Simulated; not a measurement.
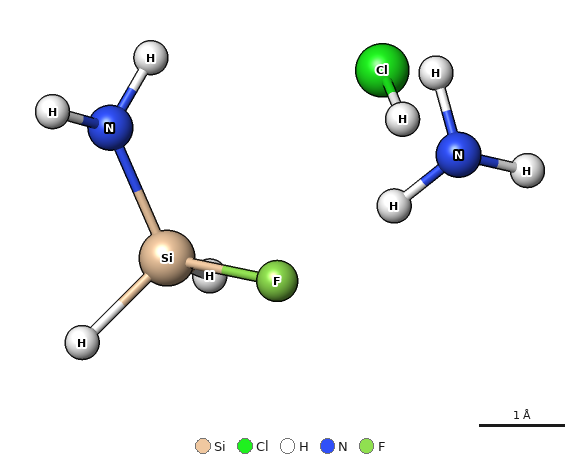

Starting structure of SiN$_{2}$H$_{8}$ClF. The picture is a ball-and-stick view, seen at a tilt.

The run was meant to prepare an end point of a later path (reaction) calculation, from a guessed geometry; whether the relaxed structure still is that end point isn't judged here.

These are results of RKS BHLYP-D4/def2-SVP, not measurements.

Input
```yaml
crystal:
  periodic: [false, false, false]
  atoms:
    - { symbol: Si, position_ang: [-1.757088, -0.046296, -0.655726] }
    - { symbol: Cl, position_ang: [1.442063, -1.104574, -1.317578] }
    - { symbol: H, position_ang: [-1.808497, -1.278049, -1.451304] }
    - { symbol: H, position_ang: [-3.082612, 0.41132, -0.205149] }
    - { symbol: "N", position_ang: [-1.011345, 1.226925, -1.486895] }
    - { symbol: H, position_ang: [0.83754, -0.145482, 1.934444] }
    - { symbol: F, position_ang: [-0.95175, -0.460283, 0.73473] }
    - { symbol: H, position_ang: [1.354472, -0.855705, -0.035634] }
    - { symbol: "N", position_ang: [1.827375, -0.213352, 2.140263] }
    - { symbol: H, position_ang: [-1.196885, 2.189079, -1.261975] }
    - { symbol: H, position_ang: [-0.135602, 1.10126, -1.965976] }
    - { symbol: H, position_ang: [2.35778, 0.350131, 1.494194] }
    - { symbol: H, position_ang: [2.124448, -1.174974, 2.076504] }
basis:
  gaussian: { orbitals: def2-SVP }
hamiltonian:
  xc: { name: BHLYP }
  dispersion: d4
relax:
  f_tol: 0.03
  max_steps: 50
```

Run as
```bash
dft run input.yaml --threads 2 --pin off --max-ram 3072MiB --backend cpu --events-out ev --progress --plain --runs-dir out
```

Question: What does the optimiser find from here?

Answer: The atom that moves furthest after the best rigid fit is H8 (0.29 Å). By element the largest moves are H 0.29 Å, Cl 0.23 Å, N 0.20 Å, F 0.20 Å, Si 0.10 Å. Near-neighbour distances that change, for instance: Si1–F7 1.659 → 1.638 Å, Cl2–H8 1.309 → 1.297 Å, H6–N9 1.013 → 1.008 Å. Bond angles that change, for instance: H6–N9–H12 110.3° → 113.4°, H12–N9–H13 109.7° → 112.5°. Over 12 accepted moves (13 points after the start) the energy falls by 4.40 kJ/mol. The largest force component goes from 0.6 to 0.02 eV/Å. The line search rejected the trial step at point 8 of the run, counted from 0. Cost: 31 s on 2 threads of Intel(R) Xeon(R) 6975P-C (Granite Rapids), with other jobs on the host, peak memory 0.29 GiB.

Final geometry:

```xyz
13

Si   -1.8061   -0.0155   -0.5711
Cl    1.6539   -1.0196   -1.2933
H    -1.8575   -1.2946   -1.2913
H    -3.1347    0.5090   -0.2110
N    -0.9827    1.1675   -1.4603
H     0.7300   -0.2956    1.7446
F    -1.0726   -0.3611    0.8519
H     1.6195   -0.7482   -0.0251
N     1.7053   -0.2924    2.0004
H    -1.1330    2.1507   -1.3140
H    -0.0967    0.9688   -1.8955
H     2.2362    0.4281    1.5410
H     2.1383   -1.1971    1.9237
```

After the run, drawn alike:

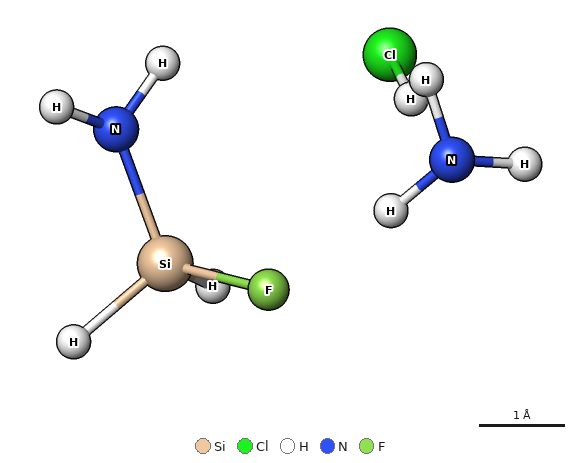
